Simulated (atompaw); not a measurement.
**Pseudopotential generation, with input and output: Cu**

- system: copper (Cu, Z = 29), core [Ar], reference valence 3d10 4s0 4p1, valence charge 11.
- method: PAW (atompaw) potential, PBE, scalar-relativistic, made with atompaw 4.2.0.5

## Input
```
Cu 29
GGA-PBE scalarrelativistic loggrid 1500 logderivrange -3 5 201
4 4 3 0 0 0
4 0 0
4 1 1
0 0 0
c
c
c
v
c
c
v
v
2
3.00 2.90 2.10 1.70
y
0.8
n
y
1.2
n
y
-0.1
n
custom polynom2 7 10 vanderbiltortho sinc
bessel
3.00
2.55
3.00
3.00
0.85
0.85
```

The lines that ask for output files, and the closing END, are left off the end of the input.

Command:
```bash
atompaw < Cu.input > Cu.log
```

## Output
```
 Completed calculations for Cu (AE)

 Exchange-correlation type: GGA, Perdew-Burke-Ernzerhof

 Radial integration grid is logarithmic
 r0 =   2.8831811E-04 h =   8.3612251E-03   n =      1500 rmax =   8.0000000E+01

 Scalar relativistic calculation

 AEatom converged in  37 iterations
   nz     =  29.00
   delta  =       6.260700509517E-17

 All Electron Orbital energies:
  n  l      occupancy      energy
  1  0      2.0000000E+00 -6.5070517E+02
  2  0      2.0000000E+00 -7.8235305E+01
  3  0      2.0000000E+00 -8.5869412E+00
  4  0      0.0000000E+00 -4.4615244E-01
  2  1      6.0000000E+00 -6.7542261E+01
  3  1      6.0000000E+00 -5.4600786E+00
  4  1      1.0000000E+00 -1.2604864E-01
  3  2      1.0000000E+01 -5.2574805E-01

 Total energy
   Total                    :    -3309.39429601126767

 ---
 Completed calculations for Cu (SC)

 Exchange-correlation type: GGA, Perdew-Burke-Ernzerhof

 Radial integration grid is logarithmic
 r0 =   2.8831811E-04 h =   8.3612251E-03   n =      1500 rmax =   8.0000000E+01

 Scalar relativistic calculation

 SCatom converged in   1 iterations
   nz     =  29.00
   delta  =       8.285706198175E-18

 Valence Electron Orbital energies:
  n  l      occupancy      energy
   4  0      0.0000000E+00 -4.4615244E-01
   4  1      1.0000000E+00 -1.2604864E-01
   3  2      1.0000000E+01 -5.2574805E-01

 Total energy
   Total                    :    -3309.39429601161282
   Valence                  :     -212.67211591773551

 PAW parameters:
       lmax =            2
         rc =    3.0172157082819684
        irc =         1108
   rc_shape =    2.9179645606742843
    rc_vloc =    2.1059368596544217
    rc_core =    1.7086404162736382
   Vloc: truncated form - Vps(r)=A.sin(qr)/r for r<rc
   Projector type: improved polynomial pseudization + Vanderbilt ortho.
   Sinc^2 compensation charge shape zeroed at   2.9180E+00

 Number of basis functions     6
 No.   n  nodes  l      Energy         Cp coeff         Occ
  1    4    3    0   -0.4461524E+00 -0.1490229E+03  0.0000000E+00
  2  999    4    0    0.8000000E+00 -0.5636216E+01  0.0000000E+00
  3    4    2    1   -0.1260486E+00  0.2277798E+01  0.1000000E+01
  4  999    3    1    0.1200000E+01  0.5239839E-03  0.0000000E+00
  5    3    0    2   -0.5257481E+00 -0.2623772E+02  0.1000000E+02
  6  999    1    2   -0.1000000E+00 -0.2833700E+02  0.0000000E+00

 Eigenvalues of overlap operator (in the basis of projectors):
    1        6.41052903E-04
    2        2.93134448E-01
    3        1.10968471E+00
    4        3.11157283E+02
    5        5.02782057E+02
    6        1.39053595E+05

 Orbital leakage outside PAW augmentation regions
   orb  is_core?  %out_of_sphere
   1 0    T           0.00
   2 0    T          -0.00
   3 0    T           0.00
   4 0    F          36.35
   2 1    T          -0.00
   3 1    T           0.00
   4 1    F          74.51
   3 2    F           1.72

 Summary of PAW energies
   Total valence energy     :   -212.67218732387039
   Smooth energy            :    837.64225035177139
   One center               :  -1050.31443767564178
   Smooth kinetic           :    863.46683073578902
   Vloc energy              :    -17.31223740254033
   Smooth exch-corr         :    -14.91321788395001
   One-center xc            :   -120.04864589588507
```

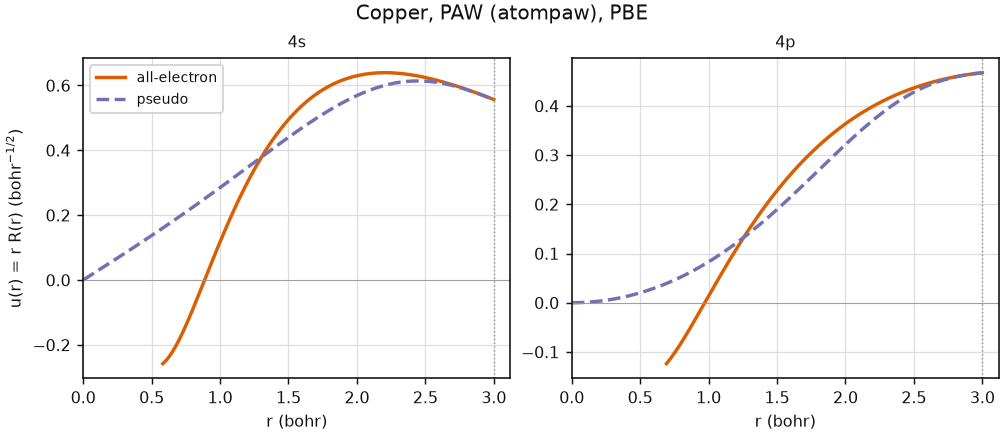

Figure 1. Partial waves u(r) = r R(r), all-electron (solid) and pseudo (dashed). Dotted lines mark the matching radii. The innermost oscillations of some all-electron curves aren't drawn. Not drawn: 3d (its pseudo-wave changes sign at least 4 times, faster than the stored points follow). Pseudo-waves: 4s has no node; 4p has no node.

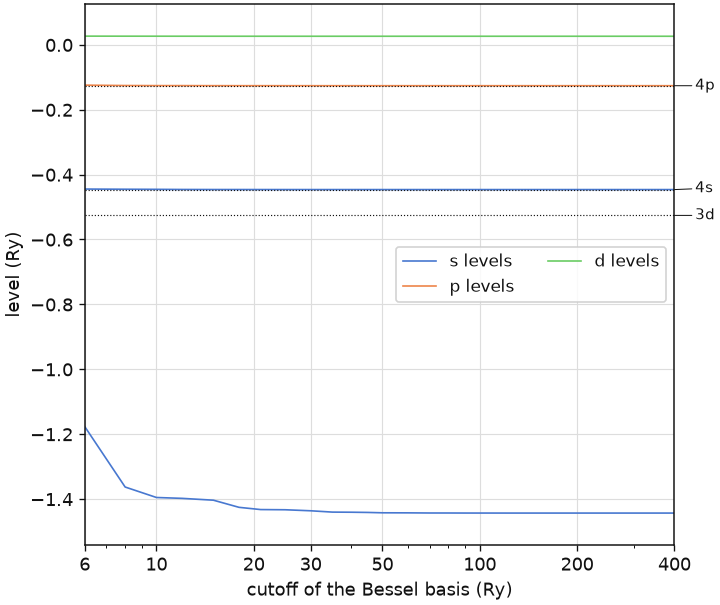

Figure 2. The pseudo-atom Hamiltonian at the reference potential is diagonalised in spherical Bessel functions (20 bohr box) up to the cutoff. Curves: the lowest levels of each channel that holds a bound state. Dotted lines: the all-electron valence levels.

- Ghost states: ghost state below the valence levels: s at -19.6 eV. A ghost is a state of the pseudo-atom that lies below a valence level of its channel, or is bound in a channel without one, and matches no all-electron valence level; bound levels above the valence ones can be real empty states. Not every valence level is met: 3d ends 0.552 Ry too high at the highest cutoff, where a miss can come from the basis as well as from the potential. In Ry: s -1.44.
- All-electron valence levels: 4s: -0.45 Ry; 4p: -0.13 Ry; 3d: -0.53 Ry.
- Onset of the ghost: the lowest s curve lies clearly below the lowest valence level of its channel already at the lowest cutoff, 6 Ry, and ends at -1.44 Ry.

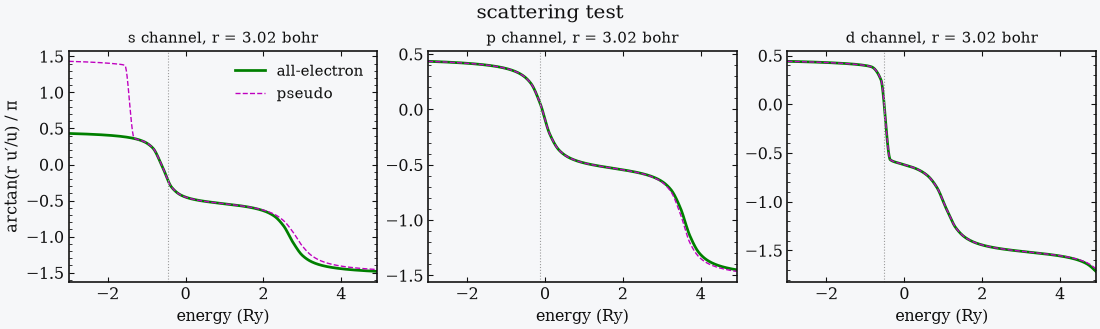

Figure 3. Unwrapped phase arctan(r u′/u) in units of π against energy, all-electron (solid) and pseudo (dashed); the pseudo phase is matched to the all-electron one at the reference energy. Here u = r R(r). A near-vertical step is a level narrower than the spacing of the points behind the curves. The dotted line marks the reference energy of the channel.

- First channel to depart above its reference energy: the s channel: its phase error passes 0.05 rad 2.6 Ry above its reference energy, against 3.3 Ry for p.
- Ghost states: Going away from the reference energies, the phases part by more than π/2 in: s at about -1.4 Ry (below its reference energy, pseudo phase higher, at the flagged ghost). Such a step is either a state that only one of the two atoms has or an ordinary level shifted in energy. The separate test gives: ghost state below the valence levels: s at -19.6 eV.

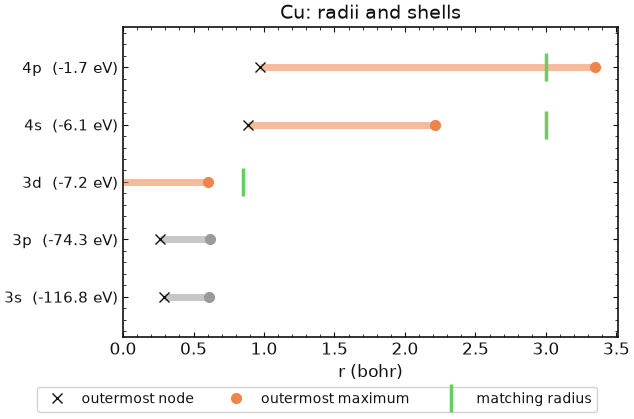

Figure 4. Outer shells of the all-electron reference atom: each bar runs from the outermost node (or the nucleus) to the outermost maximum of u(r); the tick is the radius chosen for the pseudo-wave. Shells without a tick have no pseudo-wave of their own. Levels, nodes and maxima are from ld1.x, scalar-relativistic.

- Radii against the shells: 3d: 0.85 bohr, outside the maximum; 4s: 3.00 bohr, outside the maximum; 4p: 3.00 bohr, between node and maximum.

## Summary

- outcome: generated, with a ghost state; the Bessel test doesn't meet the 3d level
- ghost test: ghost state below the valence levels: s at -19.6 eV (spherical-Bessel basis up to 400 Ry, 20 bohr box)
- lowest eigenvalue of the overlap operator S in a Bessel basis (separate test): 0.86 (p channel)
- overlap eigenvalues printed by atompaw (projector basis): 0.000641, 0.293, 1.11, 311, 503, 1.39e+05
- share of each valence orbital outside the PAW sphere: 4s 36 %, 4p 75 %, 3d 2 %
- range over which the phases arctan(r u′/u) at the test radius agree within 0.05 rad (a looser test near the poles than one of phase shifts): s: between about -1.4 and 2.2 Ry; p: up to about 3.2 Ry; d: between about -0.5 and 4.8 Ry
- valence energy, all-electron and PAW: −212.6721 and −212.6722 Ry
- hardware: 1 CPU thread, shared host
- wall time: 5.2 s

## Remarks

The potential has a bound ghost state, so it can't be used as it stands. The largest overlap eigenvalue is huge, which shows projectors of very large norm; these can arise where the partial waves of a channel are much alike inside the sphere. In the spherical-Bessel test 3d stands at 0.026 Ry at the top cutoff of 400 Ry against −0.526 Ry all-electron. The 3d pseudo-wave changes sign at least 4 times inside its radius, so the potential is too hard for plane waves up to 400 Ry. No cutoff can be given, and the d channel can't be judged for ghost states.
